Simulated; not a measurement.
# C2H4FNSi: molecular dynamics

Purpose: to follow the molecule's vibrations and see whether its bonds hold. The start is relaxed first. Runs: 80 steps of 0.5 fs at constant energy, with velocities drawn for 700 K; 111 steps of 1 fs under a Nosé-Hoover thermostat at 1500 K. SMILES of the start: C[SiH]1N=C1F.

All numbers below are computed with an electronic-structure code (UKS r2SCAN/6-31G).

### Step 1. The structure to begin with

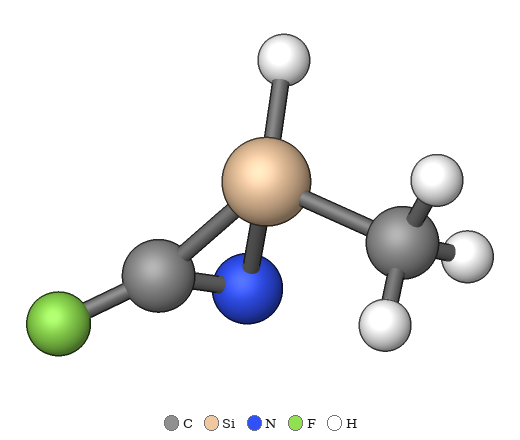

Start, viewed from a chosen angle; carbon grey, silicon light orange, nitrogen blue, fluorine green, hydrogen white.

As a file:

```xyz
9

C    -1.2269   -0.4751   -0.2361
Si    0.0998    0.5180    0.5113
N     1.5982   -0.6260    0.0641
C     1.6955    0.6047   -0.2535
F     2.5259    1.2895   -0.9037
H    -1.2555   -0.3454   -1.3414
H    -2.2196   -0.0502    0.0912
H    -1.1883   -1.4738    0.0110
H     0.0595    0.5120    2.0399
```

### Step 2. Relaxing the start

Input file input.yaml:

```yaml
crystal:
  periodic: [false, false, false]
  atoms:
    - { symbol: C, position_ang: [-1.2269, -0.4751, -0.2361] }
    - { symbol: Si, position_ang: [0.0998, 0.518, 0.5113] }
    - { symbol: "N", position_ang: [1.5982, -0.626, 0.0641] }
    - { symbol: C, position_ang: [1.6955, 0.6047, -0.2535] }
    - { symbol: F, position_ang: [2.5259, 1.2895, -0.9037] }
    - { symbol: H, position_ang: [-1.2555, -0.3454, -1.3414] }
    - { symbol: H, position_ang: [-2.2196, -0.0502, 0.0912] }
    - { symbol: H, position_ang: [-1.1883, -1.4738, 0.011] }
    - { symbol: H, position_ang: [0.0595, 0.512, 2.0399] }
magnetization:
  spin_polarized: true
basis:
  gaussian: { orbitals: "6-31G" }
hamiltonian:
  xc: r2scan
relax:
  f_tol: 0.02
  max_steps: 40
```

Run with:

```sh
$ dft run input.yaml --threads 1 --pin off --max-ram 2048MiB --backend cpu --events-out ev --progress --plain --runs-dir out
```

What it wrote (excerpt; [...] marks lines left out):

```text
Warning: RAYON_NUM_THREADS=1 ignored (pool sized by the plan → 1); use --threads N
[...]
Functional definition: r2SCAN
[...]
793 factors; integrals over basis functions are off by at most 1.7e-4 eV
[...]
mean field -14213.87871313 eV, -522.3504081943 hartree, gradient 3.0e-5 eV, S^2 0.000000; 0 other end points of the search recorded, 0 dependent functions left out
[...]
reference -14213.87872188 eV, -522.3504085160 hartree; 23, 23 occupied and 34, 34 virtual orbitals, 793 factors
relax step   1: F+E_penalty+E_count = -14213.87871313 eV  Δ(F+E_penalty+E_count) = +0.000e0 eV  max|allowed force component| = 3.694e0 eV/Å  Δτ_max = 0.0000 Å  (31 SCF iters, accepted)
[...]
relax step   4: F+E_penalty+E_count = -14214.73892157 eV  Δ(F+E_penalty+E_count) = +1.285e-2 eV  max|allowed force component| = 7.537e-1 eV/Å  Δτ_max = 0.1395 Å  (35 SCF iters, rejected (line search))
[...]
relax step   7: F+E_penalty+E_count = -14214.77544772 eV  Δ(F+E_penalty+E_count) = -1.764e-3 eV  max|allowed force component| = 5.615e-2 eV/Å  Δτ_max = 0.0459 Å  (30 SCF iters, accepted)
[...]
relax step  10: F+E_penalty+E_count = -14214.77684543 eV  Δ(F+E_penalty+E_count) = -2.380e-4 eV  max|allowed force component| = 3.666e-2 eV/Å  Δτ_max = 0.0312 Å  (30 SCF iters, accepted)
[...]
relax step  12: F+E_penalty+E_count = -14214.77732353 eV  Δ(F+E_penalty+E_count) = -1.120e-4 eV  max|allowed force component| = 3.757e-2 eV/Å  Δτ_max = 0.0370 Å  (30 SCF iters, accepted)
[...]
relax step  13: F+E_penalty+E_count = -14214.77740955 eV  Δ(F+E_penalty+E_count) = -8.602e-5 eV  max|allowed force component| = 1.610e-2 eV/Å  Δτ_max = 0.0044 Å  (28 SCF iters, accepted)
793 factors; integrals over basis functions are off by at most 1.7e-4 eV
[...]
mean field -14214.77740955 eV, -522.3834346787 hartree, gradient 2.3e-5 eV, S^2 0.000000; 1 other end points of the search recorded, 0 dependent functions left out
[...]
reference -14214.77741846 eV, -522.3834350062 hartree; 23, 23 occupied and 34, 34 virtual orbitals, 793 factors
Total energy: -14214.77741846 eV, -522.3834350062 hartree
Atom 0 at    -1.355786    -0.480583    -0.253717 Å, force    -0.013493    -0.007304    -0.001425 eV/Å
Atom 1 at     0.189864     0.167128     0.624891 Å, force     0.012658    -0.004647    -0.000713 eV/Å
Atom 2 at     1.943083    -0.551866     0.035763 Å, force    -0.006833     0.000496     0.003476 eV/Å
Atom 3 at     1.712213     0.669621    -0.271408 Å, force    -0.004598     0.013808    -0.003449 eV/Å
Atom 4 at     2.494172     1.571198    -0.955514 Å, force    -0.001466    -0.008917     0.003108 eV/Å
Atom 5 at    -1.141556    -0.635491    -1.315860 Å, force    -0.002266     0.001949     0.011716 eV/Å
Atom 6 at    -2.181641     0.234563    -0.162059 Å, force     0.010307    -0.010418    -0.003832 eV/Å
Atom 7 at    -1.674000    -1.433977     0.184590 Å, force     0.004535     0.016104    -0.007787 eV/Å
Atom 8 at     0.102252     0.413106     2.096113 Å, force     0.001155    -0.001070    -0.001094 eV/Å
Dipole moment:    -0.846013     0.051024     0.179428 e Å
```

It took 3.2 min on 1 thread of an Arm CPU, shared host; peak memory 0.22 GiB.

Relaxation path:

```
step  energy from step 1 (eV)  largest force component (eV/Å)
   1                   0.0000                          3.6942
   2                  -0.7504                          1.3726
   3                  -0.8731                          0.6156
  4x                  -0.8602                          0.7537
   5                  -0.8918                          0.1682
   6                  -0.8950                          0.2633
   7                  -0.8967                          0.0562
   8                  -0.8974                          0.0985
   9                  -0.8979                          0.0544
  10                  -0.8981                          0.0367
  11                  -0.8985                          0.0372
  12                  -0.8986                          0.0376
  13                  -0.8987                          0.0161
```

Step 1 is the start. 1 step was tried and not accepted (marked x).

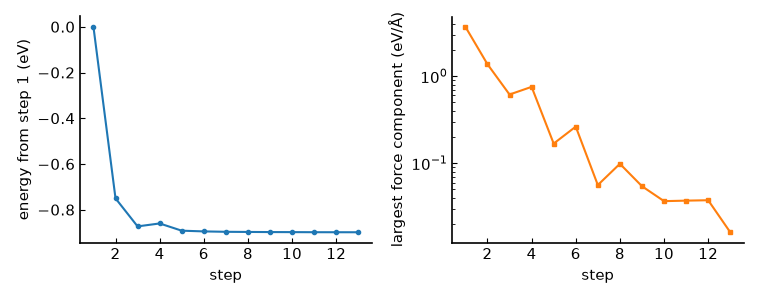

Energy and largest force along the relaxation.

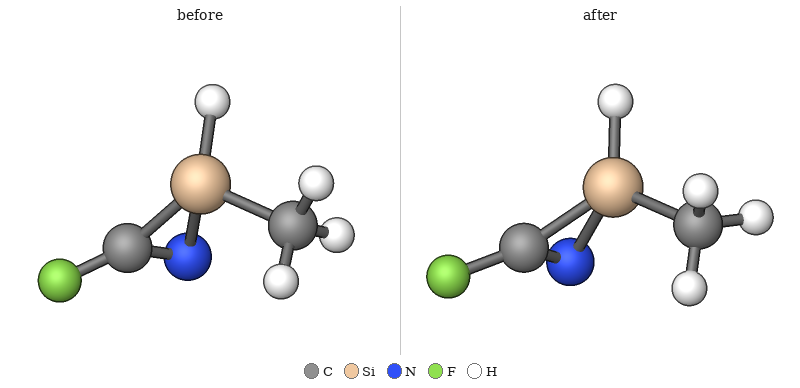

The structure before (left) and after (right), drawn at the same scale.

After: Bond lengths: C1–Si2 1.892 Å, Si2–N3 1.984 Å, Si2–C4 1.837 Å, N3–C4 1.281 Å, C4–F5 1.376 Å, C1–H6 1.095 Å, C1–H7 1.096 Å, C1–H8 1.097 Å, Si2–H9 1.494 Å. Angles (14 of 16 angles, heavy atoms first): C1–Si2–N3 117.4°, C1–Si2–C4 123.0°, N3–Si2–C4 38.9°, Si2–N3–C4 64.3°, Si2–C4–N3 76.8°, Si2–C4–F5 153.3°, N3–C4–F5 129.9°, C1–Si2–H9 117.8°, N3–Si2–H9 113.8°, C4–Si2–H9 119.0°, Si2–C1–H6 109.8°, Si2–C1–H7 110.7°, Si2–C1–H8 110.4°, H6–C1–H7 108.7°.

### Step 3. Run 1

80 steps of 0.5 fs at constant energy, with velocities drawn for 700 K, from the relaxed start.

Input file input.yaml:

```yaml
crystal:
  periodic: [false, false, false]
  atoms:
    - { symbol: C, position_ang: [-1.355786, -0.480583, -0.253717] }
    - { symbol: Si, position_ang: [0.189864, 0.167128, 0.624891] }
    - { symbol: "N", position_ang: [1.943083, -0.551866, 0.035763] }
    - { symbol: C, position_ang: [1.712213, 0.669621, -0.271408] }
    - { symbol: F, position_ang: [2.494172, 1.571198, -0.955514] }
    - { symbol: H, position_ang: [-1.141556, -0.635491, -1.31586] }
    - { symbol: H, position_ang: [-2.181641, 0.234563, -0.162059] }
    - { symbol: H, position_ang: [-1.674, -1.433977, 0.18459] }
    - { symbol: H, position_ang: [0.102252, 0.413106, 2.096113] }
magnetization:
  spin_polarized: true
basis:
  gaussian: { orbitals: "6-31G" }
hamiltonian:
  xc: r2scan
md:
  timestep: 0.5
  n_steps: 80
  ensemble: nve
  temperature: 700.0
  initial_velocities: maxwell_boltzmann
  seed: 411302
```

Run with:

```sh
$ dft run input.yaml --threads 1 --pin off --max-ram 2048MiB --backend cpu --events-out ev --progress --plain --runs-dir out
```

What it wrote (excerpt; [...] marks lines left out):

```text
Warning: RAYON_NUM_THREADS=1 ignored (pool sized by the plan → 1); use --threads N
[...]
[... 1 set-up line as earlier in the session ...]
[...]
792 factors; integrals over basis functions are off by at most 1.7e-4 eV
[...]
mean field -14214.77738836 eV, -522.3834339001 hartree, gradient 2.4e-5 eV, S^2 0.000000; 0 other end points of the search recorded, 0 dependent functions left out
[...]
reference -14214.77739727 eV, -522.3834342275 hartree; 23, 23 occupied and 34, 34 virtual orbitals, 792 factors
md step     0: t =     0.00 fs  T =   700.0 K  F+E_penalty+E_count = -14214.77738836 eV  E_kin = 0.633374 eV  conserved = -14214.14401437 eV  (31 SCF iters)
[...]
md step    10: t =     5.00 fs  T =   392.7 K  F+E_penalty+E_count = -14214.49839679 eV  E_kin = 0.355323 eV  conserved = -14214.14307394 eV  (30 SCF iters)
[...]
md step    20: t =    10.00 fs  T =   337.5 K  F+E_penalty+E_count = -14214.44867587 eV  E_kin = 0.305384 eV  conserved = -14214.14329233 eV  (32 SCF iters)
[...]
md step    30: t =    15.00 fs  T =   345.2 K  F+E_penalty+E_count = -14214.45562203 eV  E_kin = 0.312344 eV  conserved = -14214.14327831 eV  (32 SCF iters)
[...]
md step    38: t =    19.00 fs  T =   291.6 K  F+E_penalty+E_count = -14214.40666959 eV  E_kin = 0.263853 eV  conserved = -14214.14281628 eV  (32 SCF iters)
md step    39: t =    19.50 fs  T =   301.7 K  F+E_penalty+E_count = -14214.41585209 eV  E_kin = 0.272998 eV  conserved = -14214.14285417 eV  (32 SCF iters)
```

### Step 4. The log goes on: dynamics from the start

Output, continued (excerpt; [...] marks lines left out):

```text
md step    40: t =    20.00 fs  T =   318.7 K  F+E_penalty+E_count = -14214.43135448 eV  E_kin = 0.288357 eV  conserved = -14214.14299767 eV  (33 SCF iters)
[...]
md step    50: t =    25.00 fs  T =   387.2 K  F+E_penalty+E_count = -14214.49351875 eV  E_kin = 0.350302 eV  conserved = -14214.14321636 eV  (31 SCF iters)
[...]
md step    60: t =    30.00 fs  T =   262.5 K  F+E_penalty+E_count = -14214.38059155 eV  E_kin = 0.237539 eV  conserved = -14214.14305300 eV  (33 SCF iters)
[...]
md step    70: t =    35.00 fs  T =   248.1 K  F+E_penalty+E_count = -14214.36759463 eV  E_kin = 0.224523 eV  conserved = -14214.14307122 eV  (33 SCF iters)
[...]
md step    79: t =    39.50 fs  T =   363.1 K  F+E_penalty+E_count = -14214.47197566 eV  E_kin = 0.328572 eV  conserved = -14214.14340408 eV  (31 SCF iters)
[...]
Total energy: -14214.47346875 eV, -522.3722650604 hartree
Atom 0 at    -1.385835    -0.343609    -0.276475 Å, force     0.969313    -0.784019    -0.966828 eV/Å
Atom 1 at     0.205776     0.124510     0.593722 Å, force     0.538422     0.248643     0.842481 eV/Å
Atom 2 at     2.075149    -0.566009     0.210258 Å, force     0.141221     0.298072    -0.720015 eV/Å
Atom 3 at     1.770670     0.579901    -0.288929 Å, force    -1.378865     0.269069     0.950474 eV/Å
Atom 4 at     2.364949     1.592706    -1.010064 Å, force     0.662731    -0.539866     0.043161 eV/Å
Atom 5 at    -1.309764    -0.070869    -1.337198 Å, force    -0.277978     0.192132     0.158048 eV/Å
Atom 6 at    -2.137964     0.218721     0.244200 Å, force    -0.820886     0.168769     0.093331 eV/Å
Atom 7 at    -1.568315    -1.422919    -0.258145 Å, force    -0.289748     0.032913     0.268979 eV/Å
Atom 8 at    -0.060363     0.268772     2.105696 Å, force     0.455790     0.114287    -0.669632 eV/Å
Dipole moment:    -0.776887     0.043879     0.072231 e Å
```

Run time: 18 min. Hardware: 1 thread of an Arm CPU, shared host; peak memory 0.18 GiB.

### Step 5. The trajectory

One step in 4; energies are changes from step 0:

```
time (fs)  T (K)  potential energy change (meV/atom)  total energy change (meV/atom)
      0.0    700                                 0.0                            0.00
      2.0    607                                 9.5                            0.06
      4.0    450                                25.3                            0.11
      6.0    349                                35.4                            0.10
      8.0    295                                40.8                            0.13
     10.0    338                                36.5                            0.08
     12.0    382                                32.0                            0.05
     14.0    360                                34.3                            0.08
     16.0    330                                37.3                            0.07
     18.0    293                                41.0                            0.11
     20.0    319                                38.4                            0.11
     22.0    397                                30.5                            0.05
     24.0    401                                30.1                            0.08
     26.0    373                                32.9                            0.08
     28.0    333                                36.9                            0.07
     30.0    263                                44.1                            0.11
     32.0    228                                47.6                            0.10
     34.0    234                                47.0                            0.10
     36.0    273                                43.0                            0.10
     38.0    338                                36.4                            0.07
     40.0    365                                33.8                            0.08
```

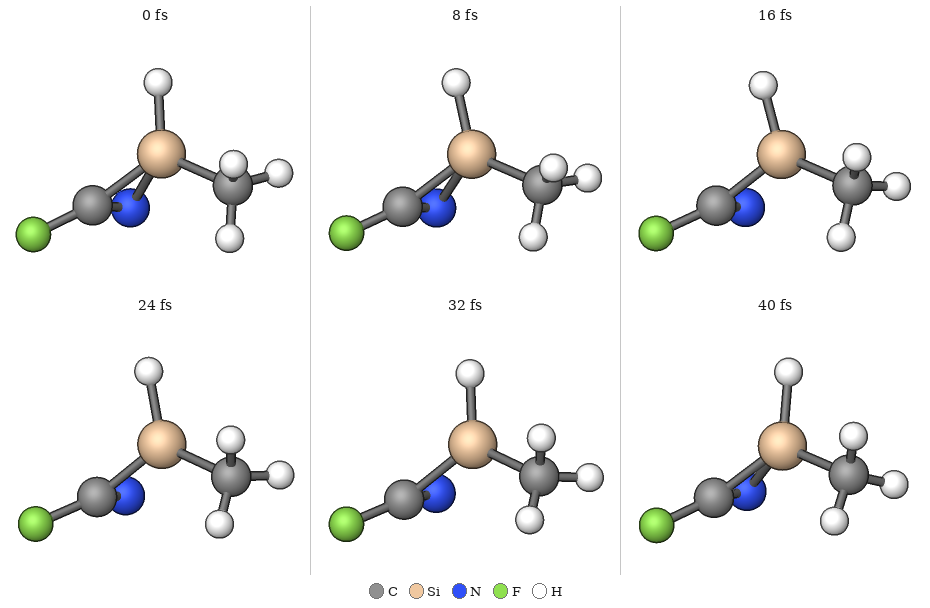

The system at six times, viewed from a chosen angle. Sticks join atoms within a bonding distance in each frame.

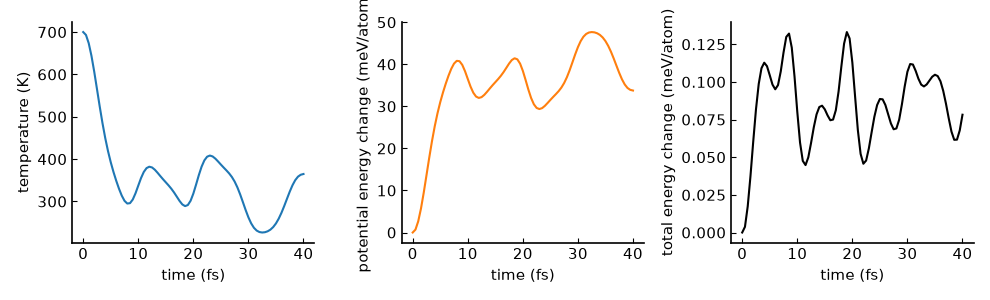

Traces against time; each panel has its own scale.

### Step 6. Snapshots as a file

Extended XYZ, with forces in eV/Å:

```xyz
9
time_fs=5.0 T=393 dE=0.2790
C    -1.378   -0.449   -0.256   -0.762   -0.104   -0.426
Si    0.193    0.159    0.625    0.427    0.497   -0.803
N     2.000   -0.532    0.041   -0.115   -1.312    0.470
C     1.738    0.659   -0.291   -2.420   -0.663    1.262
F     2.451    1.545   -0.935    1.666    1.892   -1.478
H    -1.147   -0.501   -1.330    0.136   -0.428    0.130
H    -2.335    0.130   -0.244    0.923    0.278    0.560
H    -1.668   -1.432    0.141    0.235   -0.108   -0.278
H     0.168    0.567    2.032   -0.091   -0.053    0.563
9
time_fs=10.0 T=338 dE=0.3287
C    -1.409   -0.421   -0.266    1.114   -1.092   -0.336
Si    0.198    0.155    0.620    0.045    0.719    0.556
N     2.054   -0.534    0.055   -0.489   -1.280    0.619
C     1.721    0.638   -0.288   -1.613   -0.420    0.746
F     2.427    1.541   -0.932    1.424    1.848   -1.387
H    -1.127   -0.454   -1.324   -0.071   -0.088   -0.134
H    -2.340    0.111   -0.205   -0.223    0.854    0.510
H    -1.615   -1.454    0.043   -0.018   -0.044   -0.014
H     0.213    0.696    2.061   -0.169   -0.496   -0.560
9
time_fs=15.0 T=345 dE=0.3218
C    -1.423   -0.411   -0.281    0.737   -0.156    0.137
Si    0.204    0.157    0.619   -0.934   -0.207    0.340
N     2.099   -0.554    0.078   -1.269    0.262    0.275
C     1.676    0.608   -0.272    1.788    0.074   -0.794
F     2.419    1.558   -0.945   -0.108    0.246   -0.180
H    -1.128   -0.423   -1.341   -0.442    0.423   -0.045
H    -2.321    0.233   -0.064    0.933   -0.703   -0.235
H    -1.572   -1.479   -0.056   -0.477    0.277    0.315
H     0.217    0.723    1.998   -0.230   -0.215    0.188
9
time_fs=20.0 T=319 dE=0.3460
C    -1.418   -0.407   -0.296    1.968   -0.341    0.065
Si    0.202    0.157    0.620   -1.055   -0.879   -0.222
N     2.123   -0.572    0.106   -1.557    1.099   -0.033
C     1.664    0.580   -0.270    3.141    0.344   -1.182
F     2.411    1.579   -0.962   -0.749   -0.691    0.404
H    -1.220   -0.309   -1.369   -0.226    0.156    0.060
H    -2.170    0.265    0.054   -1.000    0.347    0.083
H    -1.629   -1.455   -0.090   -0.316   -0.049    0.189
H     0.168    0.699    1.978   -0.205    0.015    0.635
9
time_fs=25.0 T=387 dE=0.2839
C    -1.384   -0.406   -0.306   -0.981    0.988    0.929
Si    0.192    0.150    0.620    0.172   -0.212    0.169
N     2.122   -0.573    0.134   -0.792    0.260    0.039
C     1.708    0.559   -0.290    0.872    1.048   -0.294
F     2.395    1.593   -0.973   -0.308   -0.841    0.289
H    -1.364   -0.162   -1.380    0.239   -0.388    0.264
H    -2.148    0.299    0.152    0.418   -0.665   -0.468
H    -1.750   -1.423   -0.088    0.359    0.219   -0.270
H     0.074    0.662    2.067    0.019   -0.407   -0.657
9
time_fs=30.0 T=263 dE=0.3968
C    -1.363   -0.388   -0.301   -0.795    0.175    0.181
Si    0.184    0.141    0.620    1.487   -0.012   -1.102
N     2.107   -0.569    0.162   -0.070   -0.300    0.001
C     1.769    0.557   -0.314   -1.870    0.780    1.032
F     2.376    1.596   -0.982    0.626   -0.356   -0.227
H    -1.451   -0.095   -1.346    0.592   -0.286   -0.232
H    -2.096    0.241    0.180   -0.669    0.682    0.456
H    -1.799   -1.370   -0.135    0.532   -0.562   -0.143
H    -0.017    0.545    2.043    0.167   -0.121    0.034
9
time_fs=35.0 T=248 dE=0.4098
C    -1.362   -0.365   -0.289   -1.619   -0.012    0.165
Si    0.188    0.132    0.612    1.822    0.174   -1.324
N     2.090   -0.569    0.190    0.115    0.201   -0.468
C     1.795    0.570   -0.319   -2.745   -0.290    1.893
F     2.364    1.595   -0.993    1.147    0.044   -0.519
H    -1.411   -0.090   -1.348    0.282    0.082    0.083
H    -2.129    0.263    0.255    0.367   -0.508   -0.558
H    -1.722   -1.407   -0.214    0.385    0.206    0.164
H    -0.070    0.397    2.029    0.245    0.103    0.565
9
time_fs=40.0 T=365 dE=0.3039
C    -1.386   -0.344   -0.277    0.969   -0.784   -0.967
Si    0.206    0.124    0.594    0.538    0.249    0.843
N     2.075   -0.566    0.210    0.141    0.298   -0.720
C     1.771    0.580   -0.289   -1.379    0.269    0.951
F     2.365    1.593   -1.010    0.663   -0.540    0.043
H    -1.310   -0.071   -1.337   -0.278    0.192    0.158
H    -2.138    0.219    0.244   -0.821    0.169    0.093
H    -1.568   -1.423   -0.258   -0.290    0.033    0.269
H    -0.060    0.269    2.106    0.456    0.114   -0.670
```

Reading of run 1. The temperature starts at 700 K and averages 319 K in the second half, where it ranges from 227 to 408 K. About half is expected from a start at a minimum: kinetic energy passes into potential energy until both shares match. The total energy strays from its start by at most 0.13 meV/atom, 0.4 % of the mean kinetic energy, so a step of 0.5 fs is short enough over this time. The bonds all hold.

### Step 7. Run 2

111 steps of 1 fs under a Nosé-Hoover thermostat at 1500 K, starting from the last frame of an earlier run, with new velocities.

Input file input.yaml:

```yaml
crystal:
  periodic: [false, false, false]
  atoms:
    - { symbol: C, position_ang: [-1.385835, -0.343609, -0.276475] }
    - { symbol: Si, position_ang: [0.205776, 0.12451, 0.593722] }
    - { symbol: "N", position_ang: [2.075149, -0.566009, 0.210258] }
    - { symbol: C, position_ang: [1.77067, 0.579901, -0.288929] }
    - { symbol: F, position_ang: [2.364949, 1.592706, -1.010064] }
    - { symbol: H, position_ang: [-1.309764, -0.070869, -1.337198] }
    - { symbol: H, position_ang: [-2.137964, 0.218721, 0.2442] }
    - { symbol: H, position_ang: [-1.568315, -1.422919, -0.258145] }
    - { symbol: H, position_ang: [-0.060363, 0.268772, 2.105696] }
magnetization:
  spin_polarized: true
basis:
  gaussian: { orbitals: "6-31G" }
hamiltonian:
  xc: r2scan
md:
  timestep: 1.0
  n_steps: 111
  ensemble: nvt_nose_hoover
  temperature: 1500.0
  initial_velocities: maxwell_boltzmann
  seed: 318751
  nose_hoover: { tau: 300.0, chain_length: 5 }
```

Run with:

```sh
$ dft run input.yaml --threads 1 --pin off --max-ram 2048MiB --backend cpu --events-out ev --progress --plain --runs-dir out
```

What it wrote (excerpt; [...] marks lines left out):

```text
Warning: RAYON_NUM_THREADS=1 ignored (pool sized by the plan → 1); use --threads N
[...]
[... 1 set-up line as earlier in the session ...]
[...]
792 factors; integrals over basis functions are off by at most 1.8e-4 eV
[...]
mean field -14214.47346728 eV, -522.3722650062 hartree, gradient 2.0e-5 eV, S^2 0.000000; 0 other end points of the search recorded, 0 dependent functions left out
[...]
reference -14214.47347618 eV, -522.3722653335 hartree; 23, 23 occupied and 34, 34 virtual orbitals, 792 factors
md step     0: t =     0.00 fs  T =  1500.0 K  F+E_penalty+E_count = -14214.47346728 eV  E_kin = 1.357230 eV  conserved = -14213.11623729 eV  (31 SCF iters)
[...]
md step    13: t =    13.00 fs  T =   898.0 K  F+E_penalty+E_count = -14213.89737004 eV  E_kin = 0.812551 eV  conserved = -14213.08525882 eV  (30 SCF iters)
[...]
md step    26: t =    26.00 fs  T =   951.3 K  F+E_penalty+E_count = -14213.96266566 eV  E_kin = 0.860745 eV  conserved = -14213.10410157 eV  (32 SCF iters)
[...]
md step    39: t =    39.00 fs  T =   972.6 K  F+E_penalty+E_count = -14213.96903018 eV  E_kin = 0.879987 eV  conserved = -14213.09384428 eV  (31 SCF iters)
[...]
md step    52: t =    52.00 fs  T =   734.2 K  F+E_penalty+E_count = -14213.74848839 eV  E_kin = 0.664318 eV  conserved = -14213.09292607 eV  (32 SCF iters)
md step    53: t =    53.00 fs  T =   829.2 K  F+E_penalty+E_count = -14213.83767203 eV  E_kin = 0.750235 eV  conserved = -14213.09648077 eV  (32 SCF iters)
md step    54: t =    54.00 fs  T =   924.4 K  F+E_penalty+E_count = -14213.92899126 eV  E_kin = 0.836425 eV  conserved = -14213.10194217 eV  (31 SCF iters)
```

(Part 1 of 2 ends here.)
